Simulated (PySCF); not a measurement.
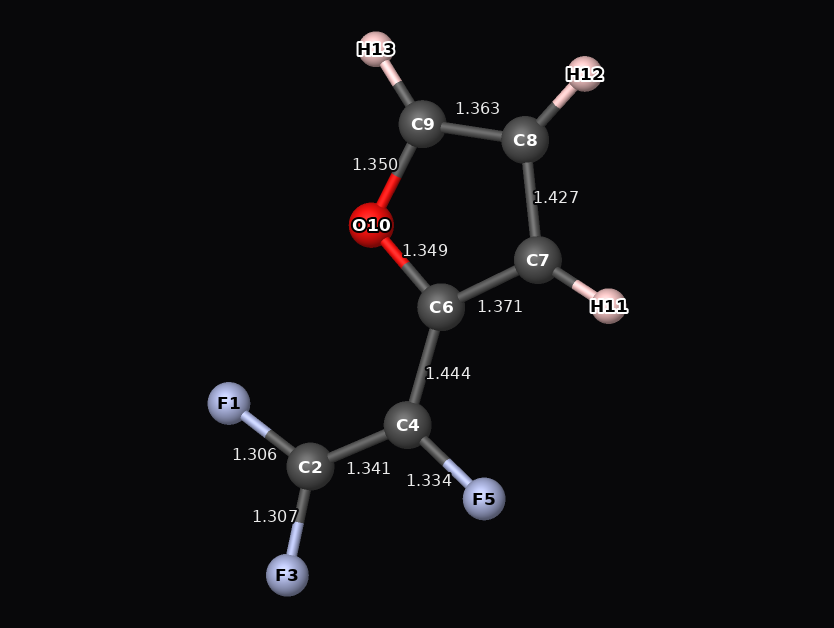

The numbers beside the sticks are distances in Å. Sticks don't show bond order. Computed geometry: PBE0-D3(BJ)/def2-SVP optimisation. No frequency run is at hand to confirm it as a minimum.

Which of the marked bonds are single, double, triple or aromatic?

Answer. F1–C2 single; C2–F3 single; C2–C4 double; C4–F5 single; C4–C6 single; C6–C7 aromatic; C6–O10 aromatic; C7–C8 aromatic; C8–C9 aromatic; C9–O10 aromatic.

Write the SMILES.

Answer. FC(F)=C(F)c1ccco1

The PBE0-D3(BJ)/def2-SVP geometry optimisation behind this (13 atoms in its input) needed 2.4 min (wall time) on one thread (processor not recorded).
